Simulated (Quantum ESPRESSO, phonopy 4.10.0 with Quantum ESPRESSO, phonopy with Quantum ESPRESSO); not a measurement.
# MoS2, 2 layers: zone-centre modes from displaced atoms

Is this structure of MoS2, 2 layers stable at the zone centre?

Method: DFT LDA, plane waves, GBRV ultrasoft pseudopotentials (first level), in Quantum ESPRESSO 7.5.

## Step 1: Set-up

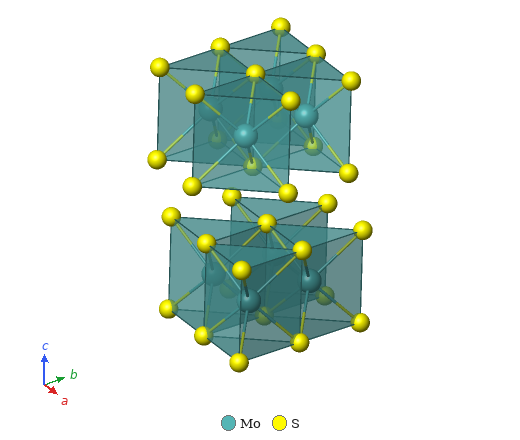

Start, viewed slightly off an axis; molybdenum teal, sulfur yellow. 2×2×1 cells are drawn. Some periodic images of atoms are drawn too.

The cell holds 6 atoms: 2 Mo and 4 S. Its edges and angles: a = 3.160 Å, b = 3.160 Å, c = 24.290 Å, α = 90.0°, β = 90.0°, γ = 120.0°. Vacuum lies along c.

As a file:

```
Mo S
1.0
     1.58000   -2.73664    0.00000
     1.58000    2.73664    0.00000
     0.00000    0.00000   24.29000
Mo S
2 4
Direct
  0.33333 0.66667 0.37340
  0.66667 0.33333 0.62660
  0.66667 0.33333 0.43804
  0.66667 0.33333 0.30877
  0.33333 0.66667 0.69123
  0.33333 0.66667 0.56196
```

## Step 2: Relaxing the cell, Quantum ESPRESSO LDA

A level has its own equilibrium cell, which is sought here; levels that aren't relaxed below take the first one's cell. Plane waves with GBRV ultrasoft potentials: the basis doesn't move with the atoms and converges with the cutoff.

The input, relax.py:

```python
import os
import numpy as np
from ase.io import read, write
from ase.calculators.espresso import Espresso, EspressoProfile
from ase.constraints import FixSymmetry
from ase.optimize import BFGS
from ase.filters import FrechetCellFilter

def calculator(label):
    return Espresso(profile=EspressoProfile(command='mpirun -n 8 pw.x -nk 8', pseudo_dir=os.path.abspath('pseudo')), directory=label,
                    pseudopotentials={'Mo': 'Mo.upf', 'S': 'S.upf'}, kpts=(9, 9, 1),
                    input_data=dict(ecutwfc=54.0, ecutrho=324.0, occupations='smearing', smearing='gaussian', degauss=0.002, conv_thr=1e-10,
                                    mixing_beta=0.7, electron_maxstep=200, tprnfor=True, tstress=True))

atoms = read('POSCAR')
atoms.set_constraint(FixSymmetry(atoms, symprec=1e-3))
atoms.calc = calculator('relax')
opt = BFGS(FrechetCellFilter(atoms, mask=[1, 1, 0, 0, 0, 1]), trajectory='relax.traj')
if not opt.run(fmax=0.002, steps=80):
    raise RuntimeError('relaxation not converged')
print('cell', atoms.cell.cellpar().round(4), 'volume per atom', round(atoms.get_volume() / len(atoms), 4))
```

The input, POSCAR:

```
Mo S 
 1.0000000000000000
     1.5800000000000001   -2.7366402759588260    0.0000000000000000
     1.5800000000000001    2.7366402759588260    0.0000000000000000
     0.0000000000000000    0.0000000000000000   24.2899999999999991
 Mo  S  
   2   4
Direct
  0.3333333333333332  0.6666666666666665  0.3734046932894195
  0.6666666666666665  0.3333333333333333  0.6265953067105805
  0.6666666666666665  0.3333333333333333  0.4380403458213257
  0.6666666666666665  0.3333333333333333  0.3087690407575134
  0.3333333333333332  0.6666666666666665  0.6912309592424866
  0.3333333333333332  0.6666666666666665  0.5619596541786743
```

Command:

```sh
> python relax.py
```

What it wrote:

```text
[banners, grids, parts of the stress and lines that vanish by symmetry left out]
[clock times left out]
Step          Energy          fmax
BFGS:    0    -5112.796725        0.598551
BFGS:    1    -5112.820659        0.494761
BFGS:    2    -5112.849625        0.174174
BFGS:    3    -5112.851290        0.166492
[...]
BFGS:   13    -5112.863095        0.002746
BFGS:   14    -5112.863086        0.000094
cell [  3.1202   3.1202  24.29    90.      90.     120.    ] volume per atom 34.1323
```

It took 8.6 min on 8 MPI ranks of Arm Neoverse V1, shared host.

Relaxation path:

| step | energy less that of the first step (eV) | largest force (eV/Å) | volume (Å³) |
| --- | --- | --- | --- |
| 1 | 0.0000 | 0.5897 | 210.05 |
| 2 | -0.0239 | 0.4006 | 209.46 |
| 3 | -0.0529 | 0.1279 | 207.55 |
| 4 | -0.0546 | 0.1194 | 207.36 |
| 5 | -0.0633 | 0.0797 | 204.92 |
| 6 | -0.0637 | 0.0382 | 204.68 |
| 7 | -0.0637 | 0.0164 | 204.61 |
| 8 | -0.0638 | 0.0230 | 204.61 |
| 9 | -0.0639 | 0.0686 | 204.59 |
| 10 | -0.0643 | 0.1051 | 204.60 |
| 11 | -0.0651 | 0.1424 | 204.66 |
| 12 | -0.0659 | 0.1200 | 204.74 |
| 13 | -0.0663 | 0.0496 | 204.79 |
| 14 | -0.0664 | 0.0027 | 204.80 |
| 15 | -0.0664 | 0.0001 | 204.79 |

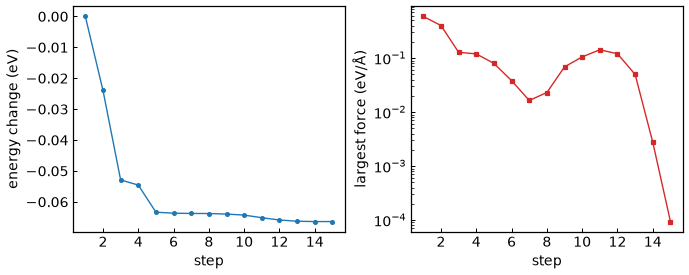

Energy and largest force along the relaxation.

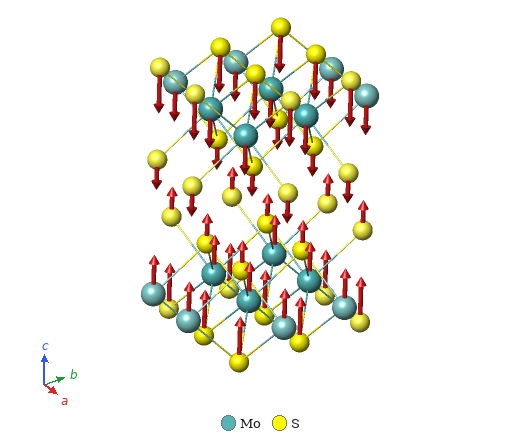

Displacements in the relaxation, exaggerated, measured against the changing cell; the longest in the cell stands for 0.08 Å. 2×2×1 cells are drawn. Some periodic images of atoms are drawn too.

| cell as run | before | after | change |
| --- | --- | --- | --- |
| a (Å) | 3.160 | 3.120 | -1.3 % |
| b (Å) | 3.160 | 3.120 | -1.3 % |

The atoms that moved most (Å, along periodic axes as changes of fractional coordinates times the final cell, across vacuum about the mean position):

| atom | dx | dy | dz | length |
| --- | --- | --- | --- | --- |
| S4 | 0.000 | 0.000 | 0.078 | 0.078 |
| S5 | 0.000 | 0.000 | -0.078 | 0.078 |
| Mo2 | 0.000 | 0.000 | -0.061 | 0.061 |
| Mo1 | 0.000 | 0.000 | 0.061 | 0.061 |
| S3 | 0.000 | 0.000 | 0.046 | 0.046 |
| S6 | 0.000 | 0.000 | -0.046 | 0.046 |

Final coordinates:

```xyz
6
Lattice="1.5601 -2.7022 0.0000 1.5601 2.7022 0.0000 0.0000 0.0000 24.2900" Properties=species:S:1:pos:R:3
Mo    1.5601    0.9007    9.1306
Mo    1.5601   -0.9007   15.1594
S     1.5601   -0.9007   10.6861
S     1.5601   -0.9007    7.5781
S     1.5601    0.9007   16.7119
S     1.5601    0.9007   13.6039
```

Worked out from the results:

```yaml
area_per_atom: 1.405 Å²
```

The cutoff is raised for this step, since the stress converges more slowly than the forces and a low one would shrink the cell.

## Step 3: Displaced cells, Quantum ESPRESSO LDA (own cell)

At the zone centre all cells move alike, so single atoms of the unit cell are moved, by 0.02 Å along the few directions that symmetry leaves unlike. In this tall cell the chosen directions point almost along c, so the in-plane shifts are only some thousandths of an Å and the in-plane and shear modes carry more noise.

The input, forces.py:

```python
import os
import numpy as np
from ase.io import read, write
from ase.calculators.espresso import Espresso, EspressoProfile
from glob import glob

def calculator(label):
    return Espresso(profile=EspressoProfile(command='mpirun -n 8 pw.x -nk 8', pseudo_dir=os.path.abspath('pseudo')), directory=label,
                    pseudopotentials={'Mo': 'Mo.upf', 'S': 'S.upf'}, kpts=(9, 9, 1),
                    input_data=dict(ecutwfc=40.0, ecutrho=240.0, occupations='smearing', smearing='gaussian', degauss=0.002, conv_thr=1e-10,
                                    mixing_beta=0.7, electron_maxstep=200, tprnfor=True, tstress=False))

forces = []
for name in sorted(glob('POSCAR-*')):
    atoms = read(name, format='vasp')
    atoms.calc = calculator(name.replace('POSCAR', 'disp'))
    forces.append(atoms.get_forces())
    print(name, 'energy', round(atoms.get_potential_energy(), 6), 'eV  largest force', round(float(abs(forces[-1]).max()), 5), 'eV/A', flush=True)
np.save('forces.npy', np.array(forces))
```

The input, POSCAR:

```
Mo S 
 1.0000000000000000
     1.5600878690905626   -2.7021514535367177    0.0000000000000000
     1.5600878690905622    2.7021514535367173    0.0000000000000000
     0.0000000000000000    0.0000000000000000   24.2899999999999991
 Mo  S  
   2   4
Direct
  0.3333333333333332  0.6666666666666665  0.3759007000000000
  0.6666666666666665  0.3333333333333333  0.6240992999999999
  0.6666666666666665  0.3333333333333333  0.4399403000000000
  0.6666666666666665  0.3333333333333333  0.3119848000000000
  0.3333333333333332  0.6666666666666665  0.6880152000000000
  0.3333333333333332  0.6666666666666665  0.5600597000000000
```

The input, displace.py:

```python
import phonopy
from phonopy.interface.calculator import read_crystal_structure, write_supercells_with_displacements

cell, info = read_crystal_structure('POSCAR', interface_mode='vasp')
ph = phonopy.Phonopy(cell, supercell_matrix=[1, 1, 1], primitive_matrix='P')
ph.generate_displacements(distance=0.02)
write_supercells_with_displacements('vasp', ph.supercell, ph.supercells_with_displacements)
ph.save('phonopy_disp.yaml')
print(len(ph.supercells_with_displacements), 'displaced supercells of', len(ph.supercell), 'atoms')
```

Command:

```sh
> python displace.py
> python forces.py
```

What it wrote:

```text
POSCAR-001 energy -5112.827156 eV  largest force 0.637 eV/A
POSCAR-002 energy -5112.827207 eV  largest force 0.63675 eV/A
POSCAR-003 energy -5112.830041 eV  largest force 0.3493 eV/A
POSCAR-004 energy -5112.829915 eV  largest force 0.36588 eV/A
POSCAR-005 energy -5112.82993 eV  largest force 0.36703 eV/A
POSCAR-006 energy -5112.830046 eV  largest force 0.35039 eV/A
```

Wall time 5.2 min (8 MPI ranks); 42 min of CPU time.

The largest force components lie between 0.35 and 0.64 eV/Å. The forces are taken at 40 Ry, well under the cutoff of the relaxation, so they carry a larger basis error.

## Step 4: From forces to phonons, Quantum ESPRESSO LDA (own cell)

Forces over shifts give the constants, symmetry fills in the rest, and the drift of the forces is removed so that the acoustic modes vanish at Γ.

The input, phonons.py:

```python
import numpy as np
import phonopy

ph = phonopy.load('phonopy_disp.yaml', produce_fc=False, is_nac=False)
f = np.load('forces.npy')
ph.forces = f - f.mean(axis=1, keepdims=True)
ph.produce_force_constants()
ph.symmetrize_force_constants()
ph.run_qpoints([[0, 0, 0]])
print('THz', np.round(ph.qpoints.frequencies[0], 3))
ph.set_irreps([0, 0, 0], degeneracy_tolerance=0.05)
ph.show_irreps()
```

Command:

```sh
> python phonons.py
```

What it wrote:

```text
THz [-0.    -0.     0.     0.755  0.755  1.202  8.67   8.67   8.712  8.712
 11.72  11.72  11.725 11.725 12.308 12.375 14.268 14.295]

-------------------------------
  Irreducible representations
-------------------------------
q-point: [0. 0. 0.]
Point group: -3m
Point group at q-point: -3m

Original rotation matrices:

     1         2         3         4         5         6
 --------  --------  --------  --------  --------  --------
  1  0  0  -1  0  0   0 -1  0   0  1  0  -1  1  0   1 -1  0
  0  1  0   0 -1  0   1 -1  0  -1  1  0  -1  0  0   1  0  0
  0  0  1   0  0 -1   0  0  1   0  0 -1   0  0  1   0  0 -1

     7         8         9        10        11        12
 --------  --------  --------  --------  --------  --------
  0  1  0   0 -1  0   1 -1  0  -1  1  0  -1  0  0   1  0  0
  1  0  0  -1  0  0   0 -1  0   0  1  0  -1  1  0   1 -1  0
  0  0 -1   0  0  1   0  0 -1   0  0  1   0  0 -1   0  0  1

Transformation matrix:

 1.000 -0.000  0.000
 0.000  1.000  0.000
 0.000  0.000  1.000

Rotation matrices after transformation matrix:

     E         i        C3        S6        C3        S6
 --------  --------  --------  --------  --------  --------
  1  0  0  -1  0  0   0 -1  0   0  1  0  -1  1  0   1 -1  0
  0  1  0   0 -1  0   1 -1  0  -1  1  0  -1  0  0   1  0  0
  0  0  1   0  0 -1   0  0  1   0  0 -1   0  0  1   0  0 -1

    C2'       sgd       C2'       sgd       C2'       sgd
 --------  --------  --------  --------  --------  --------
  0  1  0   0 -1  0   1 -1  0  -1  1  0  -1  0  0   1  0  0
  1  0  0  -1  0  0   0 -1  0   0  1  0  -1  1  0   1 -1  0
  0  0 -1   0  0  1   0  0 -1   0  0  1   0  0 -1   0  0  1

Character table:

  1 (  -0.000): Not found. Try adjusting tolerance value in IRREPS.
    ( 3,   0.0) ( 3, 180.0) ( 0,   0.0) ( 0,   0.0) ( 0,   0.0) ( 0,   0.0)
    ( 1, 180.0) ( 1,   0.0) ( 1, 180.0) ( 1,   0.0) ( 1, 180.0) ( 1,   0.0)

  4 (   0.755): Eg
    ( 2,   0.0) ( 2,   0.0) ( 1, 180.0) ( 1, 180.0) ( 1, 180.0) ( 1, 180.0)
    ( 0,   0.0) ( 0,   0.0) ( 0,   0.0) ( 0,   0.0) ( 0,   0.0) ( 0,   0.0)

  6 (   1.202): A1g
    ( 1,   0.0) ( 1,   0.0) ( 1,   0.0) ( 1,   0.0) ( 1,   0.0) ( 1,   0.0)
    ( 1,   0.0) ( 1,   0.0) ( 1,   0.0) ( 1,   0.0) ( 1,   0.0) ( 1,   0.0)

  7 (   8.670): Not found. Try adjusting tolerance value in IRREPS.
    ( 4,   0.0) ( 0,   0.0) ( 2, 180.0) ( 0,   0.0) ( 2, 180.0) ( 0,   0.0)
    ( 0,   0.0) ( 0,   0.0) ( 0,   0.0) ( 0,   0.0) ( 0,   0.0) ( 0,   0.0)

 11 (  11.720): Not found. Try adjusting tolerance value in IRREPS.
    ( 4,   0.0) ( 0,   0.0) ( 2, 180.0) ( 0,   0.0) ( 2, 180.0) ( 0,   0.0)
    ( 0,   0.0) ( 0,   0.0) ( 0,   0.0) ( 0,   0.0) ( 0,   0.0) ( 0,   0.0)

 15 (  12.308): A2u
    ( 1,   0.0) ( 1, 180.0) ( 1,   0.0) ( 1, 180.0) ( 1,   0.0) ( 1, 180.0)
    ( 1, 180.0) ( 1,   0.0) ( 1, 180.0) ( 1,   0.0) ( 1, 180.0) ( 1,   0.0)

 16 (  12.375): A1g
    ( 1,   0.0) ( 1,   0.0) ( 1,   0.0) ( 1,   0.0) ( 1,   0.0) ( 1,   0.0)
    ( 1,   0.0) ( 1,   0.0) ( 1,   0.0) ( 1,   0.0) ( 1,   0.0) ( 1,   0.0)

 17 (  14.268): Not found. Try adjusting tolerance value in IRREPS.
    ( 2,   0.0) ( 0,   0.0) ( 2,   0.0) ( 0,   0.0) ( 2,   0.0) ( 0,   0.0)
    ( 0,   0.0) ( 2,   0.0) ( 0,   0.0) ( 2,   0.0) ( 0,   0.0) ( 2,   0.0)
```

Worked out from the results:

- highest optical zone-centre mode (no LO-TO term): 476.8 cm⁻¹
- lowest optical zone-centre mode: 25.18 cm⁻¹

No LO-TO term; unit eigenvectors of the mass-weighted matrix. The modes at Γ (shares of kinetic energy by element, %):

| mode | frequency (cm⁻¹) | Mo % | S % |
| --- | --- | --- | --- |
| 1 | 0.0 | 60 | 40 |
| 2 | 0.0 | 60 | 40 |
| 3 | 0.0 | 60 | 40 |
| 4 | 25.2 | 60 | 40 |
| 5 | 25.2 | 60 | 40 |
| 6 | 40.1 | 60 | 40 |
| 7 | 289.2 | 0 | 100 |
| 8 | 289.2 | 0 | 100 |
| 9 | 290.6 | 0 | 100 |
| 10 | 290.6 | 0 | 100 |
| 11 | 390.9 | 40 | 60 |
| 12 | 390.9 | 40 | 60 |
| 13 | 391.1 | 40 | 60 |
| 14 | 391.1 | 40 | 60 |
| 15 | 410.6 | 0 | 100 |
| 16 | 412.8 | 0 | 100 |
| 17 | 475.9 | 40 | 60 |
| 18 | 476.8 | 40 | 60 |

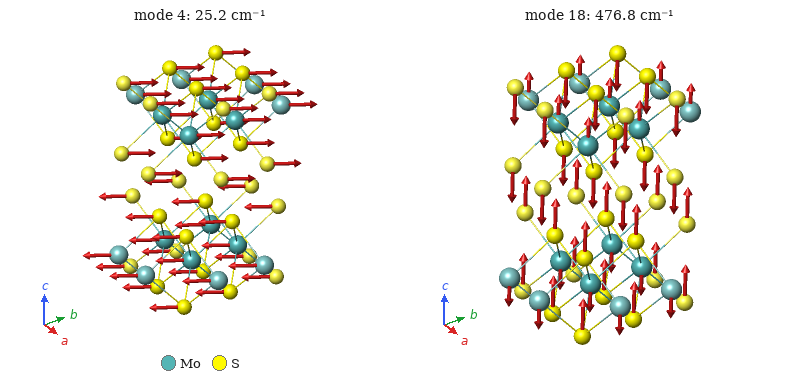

Displacement patterns of modes 4 and 18 at Γ; arrows are exaggerated. 2×2×1 cells are drawn. Some periodic images of atoms are drawn too.

The lowest optical mode at Γ lies at 25 cm⁻¹. The 3 lowest optical modes, in which whole layers slide or breathe, lie at 25 and 40 cm⁻¹.

## Step 5: Relaxing the cell, Quantum ESPRESSO PBEsol

A level has its own equilibrium cell, which is sought here; levels that aren't relaxed below take the first one's cell. Plane waves with GBRV ultrasoft potentials: the basis doesn't move with the atoms and converges with the cutoff.

The potential files change with the level, under the same file names as before.

This step: DFT PBEsol, plane waves, GBRV ultrasoft pseudopotentials (Quantum ESPRESSO 7.5).

relax.py is that of step 2.

POSCAR is that of step 3.

Command:

```sh
> python relax.py
```

What it wrote:

```text
[banners, grids, parts of the stress and lines that vanish by symmetry left out]
[clock times left out]
Step          Energy          fmax
BFGS:    0    -5104.174253        0.277912
BFGS:    1    -5104.178053        0.231367
BFGS:    2    -5104.183386        0.093487
BFGS:    3    -5104.184023        0.101661
[...]
BFGS:   14    -5104.195053        0.004097
BFGS:   15    -5104.195055        0.000558
cell [  3.1392   3.1392  24.29    90.      90.     120.    ] volume per atom 34.5503
```

Elapsed: 9.5 min, on 8 MPI ranks.

The steps of the relaxation:

| step | energy less that of the first step (eV) | largest force (eV/Å) | volume (Å³) |
| --- | --- | --- | --- |
| 1 | 0.0000 | 0.2317 | 204.79 |
| 2 | -0.0038 | 0.1527 | 205.06 |
| 3 | -0.0091 | 0.0873 | 205.97 |
| 4 | -0.0098 | 0.1017 | 206.19 |
| 5 | -0.0126 | 0.1095 | 207.36 |
| 6 | -0.0134 | 0.0657 | 207.74 |
| 7 | -0.0137 | 0.0334 | 207.80 |
| 8 | -0.0138 | 0.0389 | 207.77 |
| 9 | -0.0140 | 0.0527 | 207.68 |
| 10 | -0.0145 | 0.0854 | 207.56 |
| 11 | -0.0158 | 0.1293 | 207.35 |
| 12 | -0.0177 | 0.1479 | 207.17 |
| 13 | -0.0200 | 0.0994 | 207.11 |
| 14 | -0.0207 | 0.0336 | 207.23 |
| 15 | -0.0208 | 0.0041 | 207.30 |
| 16 | -0.0208 | 0.0006 | 207.30 |

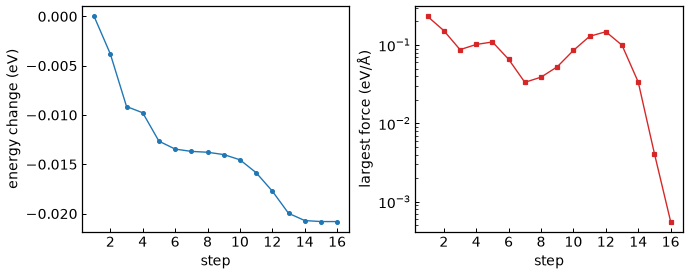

Energy and largest force along the relaxation.

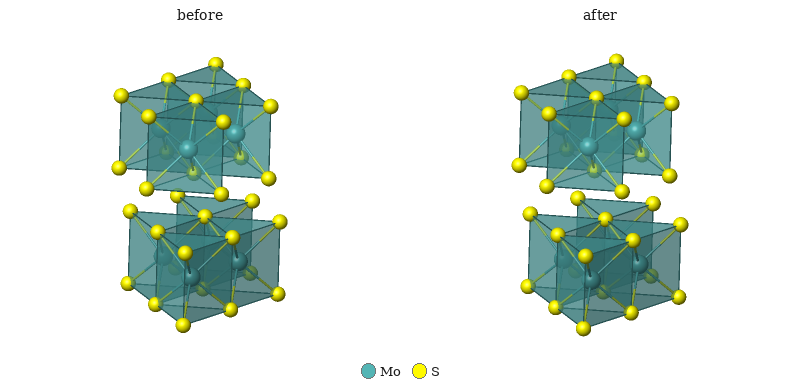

The structure before and after the relaxation, drawn at the same scale.

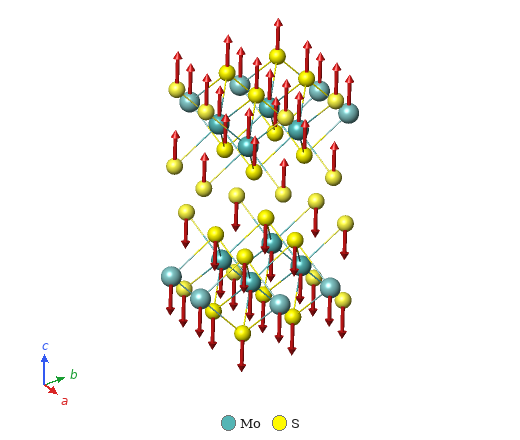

Displacements in the relaxation, exaggerated, measured against the changing cell; the longest in the cell stands for 0.13 Å. 2×2×1 cells are drawn. Some periodic images of atoms are drawn too.

| cell as run | before | after | change |
| --- | --- | --- | --- |
| a (Å) | 3.120 | 3.139 | +0.6 % |
| b (Å) | 3.120 | 3.139 | +0.6 % |

The atoms that moved most (Å, along periodic axes as changes of fractional coordinates times the final cell, across vacuum about the mean position):

| atom | dx | dy | dz | length |
| --- | --- | --- | --- | --- |
| S4 | 0.000 | 0.000 | -0.131 | 0.131 |
| S5 | 0.000 | 0.000 | 0.131 | 0.131 |
| Mo2 | 0.000 | 0.000 | 0.126 | 0.126 |
| Mo1 | 0.000 | 0.000 | -0.126 | 0.126 |
| S3 | 0.000 | 0.000 | -0.122 | 0.122 |
| S6 | 0.000 | 0.000 | 0.122 | 0.122 |

Final coordinates:

```
Mo S
1.0
     1.56961   -2.71865    0.00000
     1.56961    2.71865    0.00000
     0.00000    0.00000   24.29000
Mo S
2 4
Direct
  0.33333 0.66667 0.37073
  0.66667 0.33333 0.62927
  0.66667 0.33333 0.43492
  0.66667 0.33333 0.30660
  0.33333 0.66667 0.69340
  0.33333 0.66667 0.56508
```

Worked out from the results:

```yaml
area_per_atom: 1.422 Å²
```

The cutoff is raised for this step, since the stress converges more slowly than the forces and a low one would shrink the cell.

## Step 6: Forces on displaced atoms, Quantum ESPRESSO PBEsol (own cell)

In this tall cell the chosen directions point almost along c, so the in-plane shifts are only some thousandths of an Å and the in-plane and shear modes carry more noise.

forces.py is that of step 3.

The input, POSCAR:

```
Mo S 
 1.0000000000000000
     1.5696116963758115   -2.7186472062772791    0.0000000000000000
     1.5696116963758109    2.7186472062772786    0.0000000000000000
     0.0000000000000000    0.0000000000000000   24.2899999999999991
 Mo  S  
   2   4
Direct
  0.3333333333333334  0.6666666666666667  0.3707299000000000
  0.6666666666666666  0.3333333333333334  0.6292701000000001
  0.6666666666666666  0.3333333333333334  0.4349161000000000
  0.6666666666666666  0.3333333333333334  0.3066015000000000
  0.3333333333333334  0.6666666666666667  0.6933984999999999
  0.3333333333333334  0.6666666666666667  0.5650839000000000
```

displace.py is that of step 3.

Command:

```sh
> python displace.py
> python forces.py
```

What it wrote:

```text
POSCAR-001 energy -5104.16085 eV  largest force 0.62393 eV/A
POSCAR-002 energy -5104.160829 eV  largest force 0.62539 eV/A
POSCAR-003 energy -5104.163652 eV  largest force 0.34127 eV/A
POSCAR-004 energy -5104.163585 eV  largest force 0.35586 eV/A
POSCAR-005 energy -5104.163578 eV  largest force 0.35692 eV/A
POSCAR-006 energy -5104.163629 eV  largest force 0.34329 eV/A
```

Elapsed: 5.2 min, on 8 MPI ranks.

The largest force components lie between 0.34 and 0.63 eV/Å. The forces are taken at 40 Ry, well under the cutoff of the relaxation, so they carry a larger basis error.

[end of part 1 of 2]

[Host names and launcher messages were left out of these logs when they were recorded.]

[Logs are printed without paths, hosts, clocks, repeated set-up lines and the standing remarks that a program may print on its own settings, such as how far it seeks lower states.]

[Hosts, paths, dates, database ids (printed as entryN), source tags and the programs' standing remarks are cut or masked in the printed files.]
